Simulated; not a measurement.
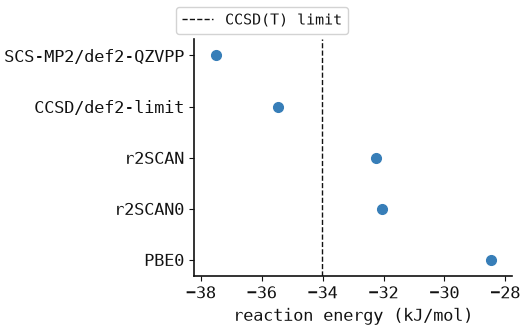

Electronic reaction energy of BSiH₃OBrCl ([SiH3]OB(Cl)Br) + AlH₂Br ([AlH2][Br]) → BHBrCl (ClBBr) + AlSiH₄OBr ([SiH3][O][AlH][Br]) (SMILES in brackets) at several levels (functionals in def2-TZVPP unless a basis is named), isolated molecules at PBE0-D4 triple-zeta geometries, minima by their frequencies, no zero-point or thermal terms. The line is frozen-core CCSD(T) at the basis limit (MP2 extrapolated from triple and quadruple zeta, plus CCSD(T) less MP2 in a smaller set). The distance of SCS-MP2/def2-QZVPP to the limit includes basis error.

Q: Which level comes closest to the line (CCSD(T) limit), and which misses most?

A: Closest CCSD/def2-limit (−35.5 kJ/mol), against −34.0 kJ/mol; farthest PBE0 (−28.5 kJ/mol).

Q: What do zero-point energy and temperature add?

A: Zero-point change 4.6 kJ/mol; at 298.15 K and 1 bar the CCSD(T) limit plus thermal terms gives an enthalpy of reaction of −29.1 and a free energy of −39.2 kJ/mol (harmonic PBE0-D4 modes, ideal gas).

Caveats: no scalar relativity up to krypton; outer-core shells are correlated without core-valence functions, which makes the correlated values less sure; one conformer of each flexible molecule.
